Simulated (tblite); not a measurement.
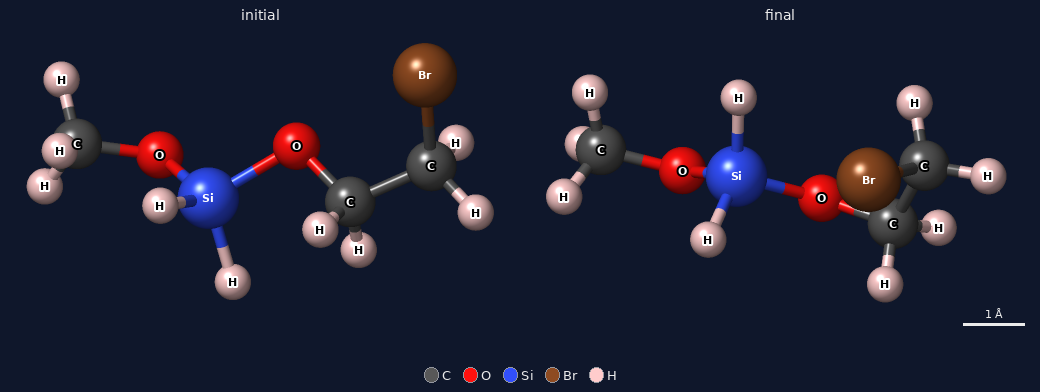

The structure of C$_{3}$H$_{9}$BrO$_{2}$Si before (left) and after (right) a relaxation, at one scale.

A ball-and-stick model, seen at a tilt.

Method: tblite, GFN2-xTB geometry optimisation, gas phase. 

### Describe what moved and what it gained.

The energy falls by 0.954 eV in 189 geometry steps. The Br atom moves most after the best rigid fit: 2.21 Å. By element the largest moves are Br 2.21 Å, H 2.04 Å, O 1.11 Å, C 0.85 Å, Si 0.49 Å. Among the contacts that change: Br–Si 4.741 → 3.414 Å, O–Si 1.712 → 1.617 Å, O–Si 1.691 → 1.611 Å, C–H 1.127 → 1.089 Å. Bond angles that change, for instance: Si–O–C 106.0° → 128.4°, O–Si–O 108.5° → 97.5°, C–O–Si 114.2° → 125.0°. Groups turn about C–O by about 120°, O–Si by about 45°, C–O by about 40°.

The GFN2-xTB geometry optimisation behind this (16 atoms in its input) took 1.2 s of wall time on one thread of Arm Neoverse V2, with a peak memory of 0.18 GiB. The host was shared, so the time is rough.
